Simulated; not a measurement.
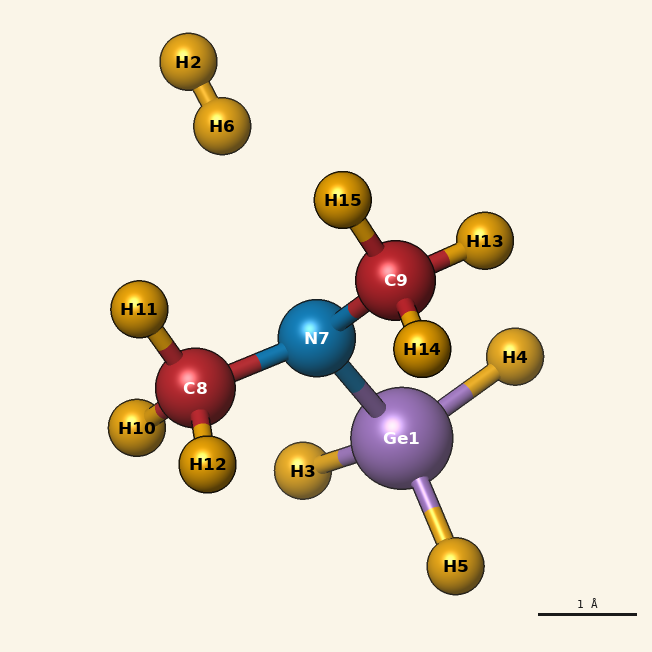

The atoms are numbered. The geometry was computed by an optimisation with PBE0-D4/def2-TZVP.

Give the bond lengths.

| bond | length (Å) |
| --- | --- |
| Ge1–H3 | 1.536 |
| Ge1–H4 | 1.536 |
| Ge1–H5 | 1.550 |
| Ge1–N7 | 1.842 |
| H2–H6 | 0.750 |
| N7–C8 | 1.444 |
| N7–C9 | 1.444 |
| C8–H10 | 1.093 |
| C8–H11 | 1.097 |
| C8–H12 | 1.103 |
| C9–H13 | 1.093 |
| C9–H14 | 1.103 |
| C9–H15 | 1.097 |

Run time: a run of the PBE0-D4/def2-TZVP calculation behind this (15 atoms in its input) took 62 s (wall time) on 8 threads of Arm Neoverse V2. The host was shared with other jobs. The program was a development build.
